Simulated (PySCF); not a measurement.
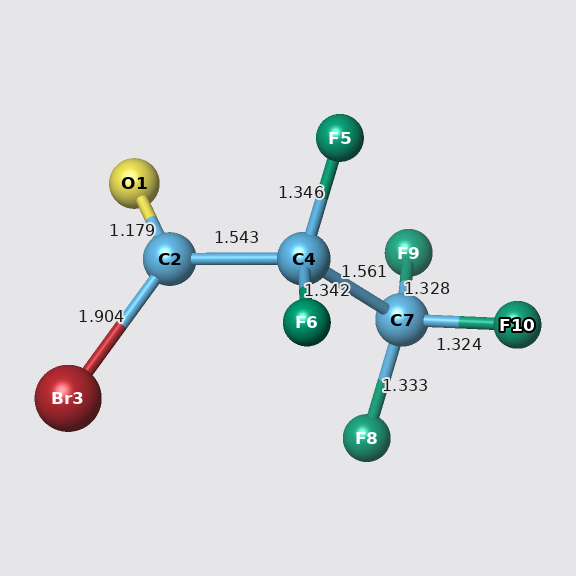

The numbers beside the sticks are distances in Å. Sticks don't show bond order. The computed structure is the end point of a GFN2-xTB optimisation. No frequency run is at hand to confirm it as a minimum.

Which of the marked bonds are single, double, triple or aromatic?

Answer. O1–C2 double; C2–Br3 single; C2–C4 single; C4–F5 single; C4–F6 single; C4–C7 single; C7–F8 single; C7–F9 single; C7–F10 single.

Write the SMILES.

Answer. O=C(Br)C(F)(F)C(F)(F)F

Run time: the TDDFT PBE0/def2-SVPD run behind this (10 atoms in its input) took 96 s of wall time on one thread (processor not recorded).
